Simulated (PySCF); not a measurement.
# C20H24: NMR shifts, electronic excitations

Wanted: NMR shifts, electronic excitations for C20H24 (`c1cc2ccc1CCCCc1ccc(cc1)CCCC2`).

Programs: PySCF 2.14.0, with routines of our own; each step states its level. All values are computed. Atoms count from 0.

### Step 1. The starting structure

44 atoms, charge 0, multiplicity 1; geometry from: GFN2-xTB.

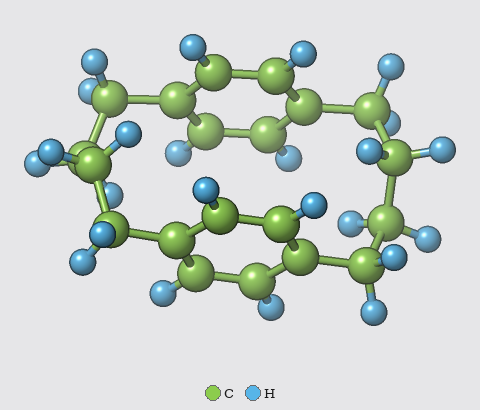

The starting geometry (carbon green, hydrogen blue).

### Step 2. NMR shifts: GIAO B3LYP/STO-3G

The job: settings as JSON, then the geometry in Å.

```
{"job": {"kind": "nmr", "basis": "STO-3G", "pop": false, "xc": "B3LYP"}, "charge": 0, "multiplicity": 1}
C     -1.164789     1.563457    -1.303091
C     -1.859245     0.370368    -1.366540
C     -2.351559    -0.235864    -0.218263
C     -2.121101     0.385174     1.000754
C     -1.418867     1.573645     1.065024
C     -0.933874     2.184207    -0.084058
C     -0.150716     3.461451     0.024389
C      1.278949     3.172110     0.503477
C      2.165377     2.609470    -0.612372
C      3.113136     1.511739    -0.108076
C      2.366135     0.221807     0.078431
C      2.031393    -0.546681    -1.028853
C      1.322963    -1.725277    -0.892893
C      0.919562    -2.168544     0.358281
C      1.247730    -1.396078     1.464748
C      1.962993    -0.221538     1.329696
C      0.116189    -3.424958     0.538787
C     -1.363035    -3.084474     0.769677
C     -2.081243    -2.695596    -0.526541
C     -3.078443    -1.546572    -0.320380
H     -0.810413     2.021539    -2.216088
H     -2.031629    -0.096890    -2.326006
H     -2.503717    -0.056676     1.910374
H     -1.251437     2.043982     2.023758
H     -0.116873     3.975395    -0.938224
H     -0.640410     4.121046     0.744729
H      1.723732     4.088391     0.897940
H      1.220315     2.451457     1.320631
H      2.748404     3.417845    -1.059270
H      1.537656     2.179155    -1.394389
H      3.574134     1.829188     0.829483
H      3.906906     1.362394    -0.844037
H      2.339818    -0.219111    -2.011776
H      1.093818    -2.312162    -1.771535
H      0.945044    -1.726849     2.448345
H      2.220598     0.348659     2.211532
H      0.210692    -4.071498    -0.335906
H      0.495030    -3.970058     1.406678
H     -1.410634    -2.254208     1.476015
H     -1.867078    -3.939609     1.225417
H     -2.605318    -3.564916    -0.929561
H     -1.347630    -2.375667    -1.268198
H     -3.761227    -1.511704    -1.172783
H     -3.668032    -1.731159     0.579857
```

Level: GIAO B3LYP/STO-3G NMR shielding, non-relativistic, gas phase.

Run with:

```bash
> OMP_NUM_THREADS=1 python large_run.py task.json out
```

This one command runs all jobs of the session in turn.

Standard output:

```text
start: PBE on a coarse grid of 34047 points
cycle   1  E = -766.2411476461  dE =  2.793e+00  |g| = 3.792e-01  |ddm| = 9.071e+00
cycle   2  E = -766.2471544920  dE = -6.007e-03  |g| = 3.551e-01  |ddm| = 1.074e+00
cycle   3  E = -766.2896463588  dE = -4.249e-02  |g| = 2.139e-02  |ddm| = 5.234e-01
cycle   4  E = -766.2897465959  dE = -1.002e-04  |g| = 1.201e-02  |ddm| = 4.465e-02
cycle   5  E = -766.2897903216  dE = -4.373e-05  |g| = 2.972e-03  |ddm| = 1.723e-02
final grid: 307060 points
cycle   6  E = -767.2105022831  dE = -1.827e-03  |g| = 3.092e-02  |ddm| = 1.509e-01
cycle   7  E = -767.2106657891  dE = -1.635e-04  |g| = 2.227e-02  |ddm| = 7.795e-02
cycle   8  E = -767.2108300344  dE = -1.642e-04  |g| = 1.755e-03  |ddm| = 3.240e-02
cycle   9  E = -767.2108304678  dE = -4.334e-07  |g| = 6.370e-04  |ddm| = 3.181e-03
cycle  10  E = -767.2108291344  dE =  1.333e-06  |g| = 2.392e-04  |ddm| = 1.170e-03
cycle  11  E = -767.2108286267  dE =  5.077e-07  |g| = 4.441e-05  |ddm| = 3.627e-04
converged SCF energy = -767.2108286267

GIAO shielding tensors (ppm)
atom      isotropic    diamagn.    paramagn.     s11        s22        s33       span
  0 C      125.432     260.611    -135.180     47.068    113.558    215.669    168.601
  1 C      124.874     260.699    -135.824     46.450    110.127    218.046    171.596
  2 C      120.095     260.873    -140.778     53.226     85.688    221.371    168.145
  3 C      125.428     260.537    -135.109     47.069    113.548    215.667    168.598
  4 C      124.892     260.574    -135.683     46.478    110.128    218.069    171.591
  5 C      120.103     260.877    -140.773     53.244     85.691    221.375    168.131
  6 C      198.716     243.742     -45.026    190.312    198.331    207.505     17.193
  7 C      202.890     246.717     -43.827    191.523    202.178    214.969     23.446
  8 C      202.884     246.855     -43.971    191.517    202.162    214.972     23.454
  9 C      198.683     243.752     -45.069    190.283    198.296    207.469     17.187
 10 C      120.086     260.861    -140.775     53.227     85.668    221.363    168.136
 11 C      124.876     260.681    -135.805     46.453    110.136    218.040    171.587
 12 C      125.456     260.592    -135.136     47.113    113.557    215.700    168.587
 13 C      120.096     260.857    -140.761     53.235     85.687    221.366    168.132
 14 C      124.876     260.571    -135.695     46.453    110.129    218.046    171.593
 15 C      125.440     260.509    -135.069     47.080    113.566    215.673    168.593
 16 C      198.706     243.713     -45.007    190.289    198.331    207.497     17.208
 17 C      202.898     246.704     -43.806    191.541    202.181    214.972     23.431
 18 C      202.919     246.818     -43.899    191.548    202.208    215.002     23.453
 19 C      198.696     243.764     -45.069    190.293    198.300    207.494     17.200
 20 H       26.688      37.157     -10.469     22.976     27.210     29.879      6.903
 21 H       26.646      37.426     -10.779     22.589     27.011     30.338      7.749
 22 H       26.688      37.029     -10.340     22.982     27.203     29.880      6.898
 23 H       26.647      37.272     -10.625     22.588     27.014     30.340      7.752
 24 H       31.219      31.170       0.049     27.137     28.324     38.196     11.060
 25 H       30.894      30.399       0.495     25.380     27.909     39.394     14.014
 26 H       31.436      30.479       0.957     25.395     28.716     40.195     14.800
 27 H       32.312      39.009      -6.697     28.553     31.546     36.838      8.285
 28 H       31.434      30.558       0.876     25.394     28.716     40.193     14.799
 29 H       32.311      39.135      -6.824     28.551     31.546     36.835      8.283
 30 H       31.214      31.109       0.105     27.135     28.319     38.189     11.054
 31 H       30.891      30.445       0.445     25.376     27.908     39.388     14.012
 32 H       26.647      37.415     -10.768     22.588     27.011     30.341      7.753
 33 H       26.689      37.144     -10.454     22.979     27.213     29.877      6.898
 34 H       26.646      37.262     -10.616     22.586     27.013     30.341      7.754
 35 H       26.687      37.014     -10.326     22.978     27.207     29.877      6.899
 36 H       31.218      31.145       0.073     27.136     28.322     38.196     11.060
 37 H       30.893      30.378       0.515     25.380     27.909     39.390     14.010
 38 H       32.312      39.003      -6.691     28.552     31.545     36.839      8.287
 39 H       31.436      30.471       0.965     25.395     28.717     40.196     14.801
 40 H       31.439      30.556       0.883     25.395     28.721     40.200     14.806
 41 H       32.312      39.123      -6.811     28.552     31.545     36.839      8.287
 42 H       30.892      30.462       0.430     25.377     27.909     39.390     14.013
 43 H       31.217      31.125       0.092     27.135     28.322     38.192     11.057
```

Wall time 37 s (1 thread of Arm Neoverse N1, shared host); peak memory 0.56 GiB.

Shifts follow as δ = σ(reference) − σ, with reference shieldings (ppm) from runs at the same level and on the same kind of geometry: $^{1}$H TMS 33.13, $^{13}$C TMS 233.6. The references are single molecules in the gas phase. Atoms listed in one row are averaged.

| atoms | environment | σ (ppm) | δ (ppm) |
| --- | --- | --- | --- |
| C2, C5, C10, C13 | substituted aromatic carbon | 120.1 | 113.5 |
| C0, C1, C3, C4, C11 and 3 more | aromatic CH | 125.2 | 108.5 |
| C6, C9, C16, C19 | sp3 CH2 on an aromatic ring | 198.7 | 34.9 |
| C7, C8, C17, C18 | sp3 CH2 in a ring | 202.9 | 30.7 |
| H20, H21, H22, H23, H32 and 3 more | hydrogen on an aromatic CH | 26.67 | 6.46 |
| H24, H25, H30, H31, H36 and 3 more | hydrogen on an sp3 CH2 on an aromatic ring | 31.05 | 2.07 |
| H26, H27, H28, H29, H38 and 3 more | hydrogen on an sp3 CH2 in a ring | 31.87 | 1.25 |

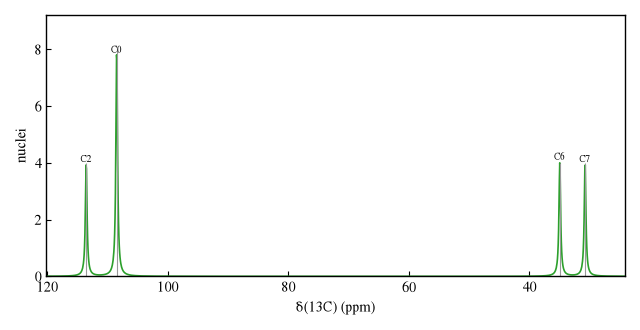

$^{13}$C lines at the computed shifts, without couplings. Lines are broadened to a width of 0.33 ppm (Lorentzian).

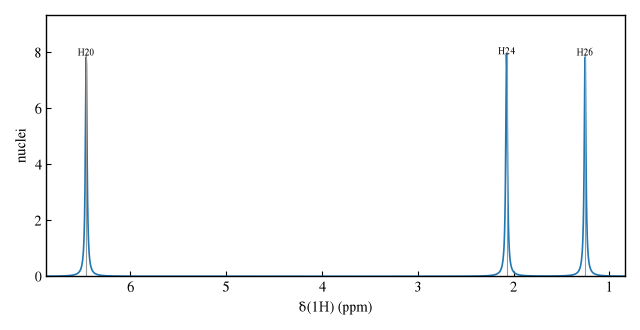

$^{1}$H lines at the computed shifts, without couplings. Lines are broadened to a width of 0.02 ppm (Lorentzian).

Ring of atoms C0, C1, C2, C3, C4, C5: NICS(0) -9.8, NICS(1) -11.1, NICS(1)zz -28.7 ppm (means of both faces).

### Step 3. NMR shifts: GIAO HF/6-31G

Settings changed since step 2:

```diff
@@ -1,2 +1,2 @@
-{"job": {"kind": "nmr", "basis": "STO-3G", "pop": false, "xc": "B3LYP"}, "charge": 0, "multiplicity": 1}
+{"job": {"kind": "nmr", "basis": "6-31G", "pop": false, "xc": "HF"}, "charge": 0, "multiplicity": 1}
 C     -1.164789     1.563457    -1.303091
```

With the program's defaults for keys left out, this is: GIAO HF/6-31G NMR shielding, non-relativistic, gas phase.

Standard output:

```text
start: PBE on a coarse grid of 34047 points
cycle   1  E = -775.3599965744  dE =  2.696e+00  |g| = 8.925e-01  |ddm| = 6.510e+00
cycle   2  E = -775.1409121393  dE =  2.191e-01  |g| = 1.252e+00  |ddm| = 3.086e+00
cycle   3  E = -775.5982648971  dE = -4.574e-01  |g| = 8.933e-02  |ddm| = 2.055e+00
cycle   4  E = -775.5999900214  dE = -1.725e-03  |g| = 5.164e-02  |ddm| = 2.168e-01
cycle   5  E = -775.6006676938  dE = -6.777e-04  |g| = 9.438e-03  |ddm| = 6.534e-02
final grid: 307060 points
cycle   6  E = -771.0532250070  dE = -7.956e-02  |g| = 1.190e-01  |ddm| = 2.112e+00
cycle   7  E = -771.0574338407  dE = -4.209e-03  |g| = 4.245e-02  |ddm| = 4.213e-01
cycle   8  E = -771.0579833972  dE = -5.496e-04  |g| = 9.835e-03  |ddm| = 8.429e-02
cycle   9  E = -771.0580225774  dE = -3.918e-05  |g| = 2.386e-03  |ddm| = 3.648e-02
cycle  10  E = -771.0580314640  dE = -8.887e-06  |g| = 6.045e-04  |ddm| = 4.574e-03
cycle  11  E = -771.0580353693  dE = -3.905e-06  |g| = 1.210e-04  |ddm| = 1.427e-03
cycle  12  E = -771.0580268827  dE =  8.487e-06  |g| = 4.896e-05  |ddm| = 4.517e-04
converged SCF energy = -771.0580268827

GIAO shielding tensors (ppm)
atom      isotropic    diamagn.    paramagn.     s11        s22        s33       span
  0 C       75.779     260.897    -185.117    -33.052     70.411    189.978    223.030
  1 C       76.171     261.563    -185.392    -31.607     65.949    194.172    225.779
  2 C       66.802     259.564    -192.762    -33.116     26.509    207.014    240.129
  3 C       75.783     261.031    -185.248    -33.040     70.409    189.980    223.020
  4 C       76.181     261.648    -185.468    -31.585     65.921    194.206    225.790
  5 C       66.813     259.593    -192.780    -33.079     26.493    207.026    240.106
  6 C      173.998     237.715     -63.718    167.988    171.223    182.781     14.793
  7 C      179.201     241.875     -62.674    166.783    175.268    195.551     28.769
  8 C      179.203     241.885     -62.682    166.783    175.257    195.568     28.785
  9 C      173.964     237.752     -63.788    167.935    171.203    182.755     14.820
 10 C       66.792     259.560    -192.768    -33.116     26.483    207.009    240.125
 11 C       76.171     261.555    -185.384    -31.607     65.957    194.164    225.772
 12 C       75.812     260.874    -185.062    -32.992     70.406    190.021    223.013
 13 C       66.805     259.572    -192.766    -33.087     26.489    207.014    240.101
 14 C       76.159     261.668    -185.509    -31.623     65.933    194.167    225.790
 15 C       75.797     260.992    -185.195    -33.032     70.432    189.989    223.021
 16 C      173.990     237.690     -63.700    167.973    171.220    182.777     14.804
 17 C      179.211     241.856     -62.645    166.800    175.277    195.555     28.754
 18 C      179.236     241.841     -62.605    166.829    175.298    195.583     28.753
 19 C      173.976     237.748     -63.772    167.937    171.217    182.774     14.836
 20 H       26.416      31.861      -5.445     22.987     26.560     29.702      6.715
 21 H       26.347      32.386      -6.039     22.669     26.269     30.104      7.435
 22 H       26.415      31.837      -5.421     22.989     26.554     29.703      6.714
 23 H       26.348      32.344      -5.996     22.667     26.272     30.106      7.440
 24 H       31.673      30.913       0.761     27.938     29.471     37.611      9.673
 25 H       30.896      31.748      -0.852     25.726     28.880     38.081     12.355
 26 H       31.571      35.438      -3.867     26.178     29.549     38.986     12.808
 27 H       32.152      28.322       3.830     29.381     31.446     35.629      6.248
 28 H       31.570      35.417      -3.847     26.177     29.548     38.985     12.808
 29 H       32.148      28.219       3.929     29.377     31.442     35.625      6.248
 30 H       31.668      31.025       0.643     27.935     29.466     37.603      9.668
 31 H       30.892      31.672      -0.780     25.723     28.877     38.076     12.353
 32 H       26.348      32.382      -6.034     22.668     26.269     30.107      7.439
 33 H       26.417      31.849      -5.432     22.989     26.561     29.700      6.710
 34 H       26.347      32.342      -5.995     22.665     26.270     30.107      7.442
 35 H       26.415      31.822      -5.407     22.988     26.556     29.701      6.713
 36 H       31.672      30.899       0.772     27.936     29.468     37.610      9.674
 37 H       30.895      31.739      -0.844     25.726     28.879     38.079     12.353
 38 H       32.151      28.312       3.839     29.379     31.445     35.628      6.249
 39 H       31.571      35.432      -3.861     26.177     29.549     38.987     12.810
 40 H       31.575      35.413      -3.838     26.178     29.554     38.991     12.813
 41 H       32.151      28.221       3.931     29.380     31.445     35.628      6.248
 42 H       30.893      31.673      -0.780     25.723     28.879     38.078     12.355
 43 H       31.670      31.030       0.640     27.936     29.469     37.606      9.670
```

Wall time 48 s (1 thread of Arm Neoverse N1, shared host); peak memory 0.75 GiB.

### Step 4. NMR shifts: GIAO LDA/pcSseg-1

Settings changed since step 3:

```diff
@@ -1,2 +1,2 @@
-{"job": {"kind": "nmr", "basis": "6-31G", "pop": false, "xc": "HF"}, "charge": 0, "multiplicity": 1}
+{"job": {"kind": "nmr", "basis": "pcSseg-1", "pop": false, "xc": "LDA", "scf": {"guess": "minao"}}, "charge": 0, "multiplicity": 1}
 C     -1.164789     1.563457    -1.303091
```

Level: GIAO LDA/pcSseg-1 NMR shielding, non-relativistic, gas phase.

Standard output:

```text
final grid: 307060 points
cycle   1  E = -769.0473577813  dE =  2.525e+00  |g| = 9.980e-01  |ddm| = 6.584e+00
cycle   2  E = -768.6629171043  dE =  3.844e-01  |g| = 1.569e+00  |ddm| = 3.080e+00
cycle   3  E = -769.3272855090  dE = -6.644e-01  |g| = 1.600e-01  |ddm| = 2.178e+00
cycle   4  E = -769.3325084540  dE = -5.223e-03  |g| = 5.941e-02  |ddm| = 2.635e-01
cycle   5  E = -769.3332331240  dE = -7.247e-04  |g| = 2.040e-02  |ddm| = 6.525e-02
cycle   6  E = -769.3333259842  dE = -9.286e-05  |g| = 5.910e-03  |ddm| = 2.742e-02
cycle   7  E = -769.3333334941  dE = -7.510e-06  |g| = 1.473e-03  |ddm| = 7.258e-03
cycle   8  E = -769.3333337615  dE = -2.674e-07  |g| = 3.200e-04  |ddm| = 1.591e-03
cycle   9  E = -769.3333352934  dE = -1.532e-06  |g| = 9.462e-05  |ddm| = 4.254e-04
converged SCF energy = -769.3333352934

GIAO shielding tensors (ppm)
atom      isotropic    diamagn.    paramagn.     s11        s22        s33       span
  0 C       44.543     254.742    -210.199    -61.492     39.150    155.972    217.464
  1 C       45.649     255.281    -209.632    -58.597     33.025    162.519    221.115
  2 C       34.041     265.158    -231.117    -63.104    -10.282    175.509    238.613
  3 C       44.547     254.686    -210.139    -61.466     39.139    155.968    217.434
  4 C       45.653     255.186    -209.533    -58.577     32.999    162.536    221.113
  5 C       34.034     265.161    -231.127    -63.083    -10.312    175.498    238.581
  6 C      140.611     248.671    -108.060    132.321    137.303    152.210     19.889
  7 C      147.832     250.698    -102.866    130.332    143.910    169.255     38.923
  8 C      147.843     250.650    -102.807    130.340    143.906    169.282     38.942
  9 C      140.573     248.689    -108.116    132.281    137.261    152.178     19.897
 10 C       34.024     265.149    -231.124    -63.107    -10.301    175.481    238.589
 11 C       45.641     255.278    -209.637    -58.609     33.031    162.499    221.109
 12 C       44.582     254.719    -210.138    -61.434     39.152    156.027    217.460
 13 C       34.028     265.132    -231.104    -63.083    -10.327    175.496    238.579
 14 C       45.635     255.194    -209.559    -58.606     33.020    162.491    221.097
 15 C       44.549     254.656    -210.107    -61.476     39.157    155.965    217.441
 16 C      140.599     248.667    -108.068    132.311    137.285    152.202     19.891
 17 C      147.844     250.685    -102.842    130.355    143.919    169.257     38.902
 18 C      147.887     250.631    -102.744    130.400    143.967    169.295     38.895
 19 C      140.590     248.695    -108.105    132.279    137.281    152.211     19.932
 20 H       24.286      33.868      -9.582     20.608     24.056     28.194      7.586
 21 H       24.288      34.195      -9.907     20.288     23.817     28.758      8.470
 22 H       24.286      33.809      -9.523     20.611     24.049     28.197      7.586
 23 H       24.289      34.114      -9.825     20.286     23.819     28.761      8.475
 24 H       29.368      30.618      -1.250     26.018     27.414     34.672      8.653
 25 H       28.349      29.209      -0.860     23.833     26.559     34.654     10.821
 26 H       29.001      29.996      -0.996     24.234     27.468     35.300     11.067
 27 H       29.905      34.053      -4.148     27.395     29.333     32.986      5.592
 28 H       29.000      30.018      -1.018     24.232     27.469     35.299     11.067
 29 H       29.901      34.029      -4.128     27.390     29.330     32.983      5.593
 30 H       29.362      30.619      -1.256     26.013     27.409     34.665      8.652
 31 H       28.345      29.226      -0.881     23.830     26.557     34.649     10.818
 32 H       24.288      34.189      -9.901     20.285     23.818     28.759      8.474
 33 H       24.287      33.857      -9.570     20.611     24.057     28.192      7.581
 34 H       24.288      34.109      -9.821     20.285     23.818     28.762      8.476
 35 H       24.285      33.794      -9.509     20.610     24.051     28.194      7.584
 36 H       29.367      30.604      -1.237     26.019     27.413     34.669      8.650
 37 H       28.349      29.197      -0.849     23.835     26.558     34.653     10.818
 38 H       29.904      34.047      -4.143     27.391     29.334     32.986      5.595
 39 H       29.001      29.988      -0.987     24.233     27.470     35.301     11.068
 40 H       29.005      30.014      -1.010     24.234     27.476     35.304     11.071
 41 H       29.904      34.029      -4.125     27.389     29.335     32.988      5.598
 42 H       28.348      29.237      -0.890     23.832     26.560     34.651     10.819
 43 H       29.365      30.630      -1.264     26.016     27.412     34.668      8.652
```

It took 84 s on 1 thread of Arm Neoverse N1, shared host; peak memory 0.73 GiB.

(Part 1 of 2 ends here.)
